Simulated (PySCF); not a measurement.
# CH$_{5}$Cl$_{3}$InN (SMILES C[NH2]->[In]([Cl])([Cl])[Cl]): what the fields show

```xyz
11

In   -0.1408   -0.4367   -1.6682
N    -0.2427   -0.4555    0.6155
C     0.3637    0.7387    1.2157
H     0.2100   -1.3096    0.9459
H    -1.2289   -0.5381    0.8698
H     0.3007    0.7331    2.3142
H     1.4173    0.7900    0.9092
H    -0.1489    1.6273    0.8228
Cl    2.1967   -0.3476   -1.9035
Cl   -1.3339    1.5527   -2.0286
Cl   -1.2952   -2.4397   -2.0619
```

Geometry: PBE0-D3(BJ)/def2-SVP; core potentials replace the inner electrons of In.

All numbers below come from wB97X-D/def2-SVPD, SCF density, gas phase, scalar-relativistic core potentials on the heavy atoms in PySCF.

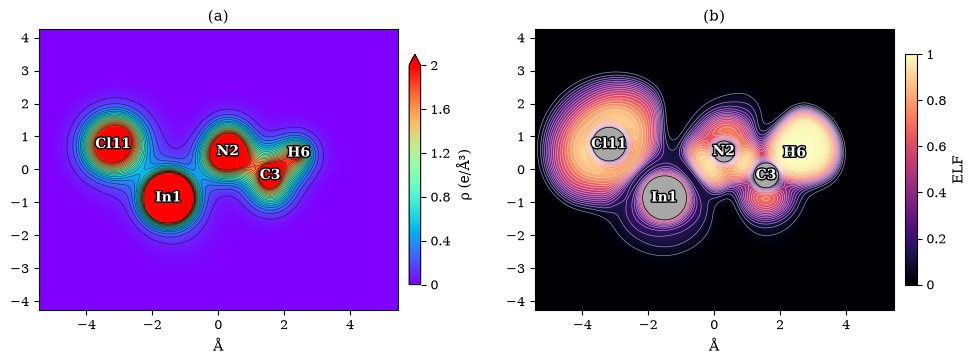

Figure 1. (a) electron density; (b) electron localisation function on the plane of atoms In1, N2 and C3. Grey discs cover the atomic cores in the ELF map.

Question: Describe what can be read from this map.

Answer:
- The section cuts through In, N, C, H and Cl sites.
- C–N (1.47 Å): ρ is about 1.9 e/Å³ halfway; the ELF peaks at about 0.95 between the atoms, as expected for localised, covalent bonding.
- In–N (2.29 Å): ρ at the midpoint is about 0.43 e/Å³; the ELF peaks at about 0.95 in the valence shell of N, 0.6 Å from its nucleus, and drops to about 0.10 between the two atoms.
- In–Cl (2.35 Å): ρ at the midpoint is about 0.52 e/Å³; the ELF peaks at about 0.85 in the valence shell of Cl, 0.8 Å from its nucleus, and drops to about 0.15 between the two atoms.
- C–H (1.10 Å): the density is about 1.9 e/Å³ at the midpoint; the ELF climbs to about 1 towards the hydrogen, as it does in any bond to H (an ordinary covalent bond to hydrogen).
- The ELF also peaks beside Cl11, away from the bonds: lone-pair regions.

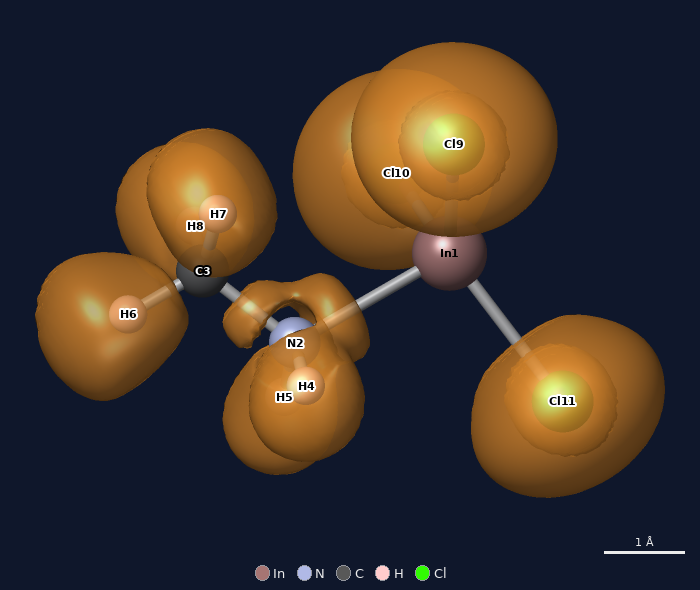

Figure 2. Isosurface of the ELF at 0.75 (orange), seen at a tilt. Only the valence region is drawn (cores and ρ < 0.01 e/Å³ removed).

Question: Identify the bonds, lone pairs and shells in this picture.

Answer: The surface consists of three regions around hydrogen nuclei, three regions wrapped around Cl (the valence shell of each) and one joined region spread over several atoms (H, N), in which their bonds and any lone pairs are merged.

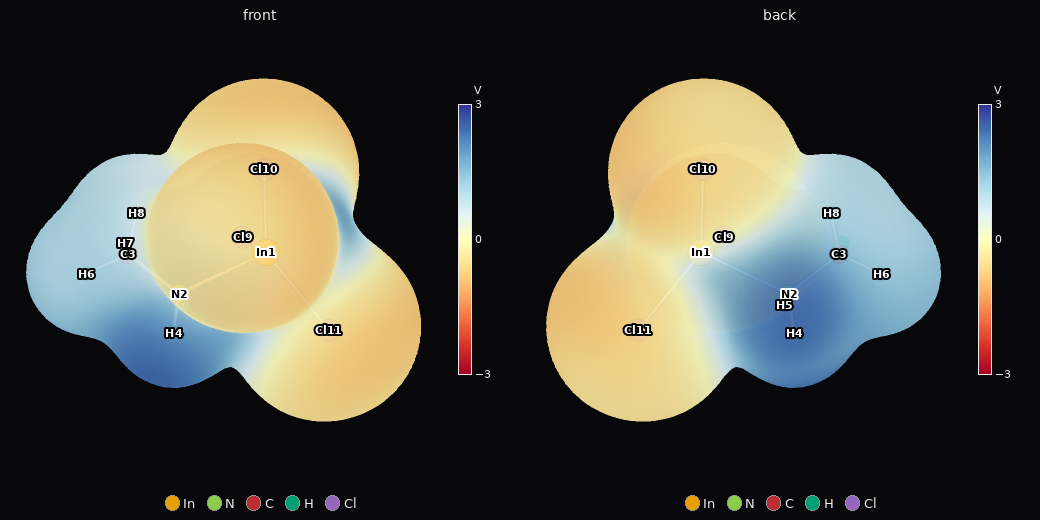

Figure 3. The electrostatic potential painted on the density surface at 0.001 e/bohr³, seen from the front and from behind; the colour scale runs from red (negative) to blue (positive).

Question: Where is the surface potential most negative and most positive?

Answer: The most negative region (about −0.8 V, or −18 kcal/mol for a unit charge) lies over Cl9, Cl10 and Cl11, the most positive (about +2.5 V, or +58 kcal/mol for a unit charge) over H4 and H5.

Run time: the TDDFT wB97X-D/def2-SVPD run behind this (11 atoms in its input) took 4.1 min (wall time) on one thread of Arm Neoverse V1, with a peak memory of 1.1 GiB. The host was shared, so the time is rough.
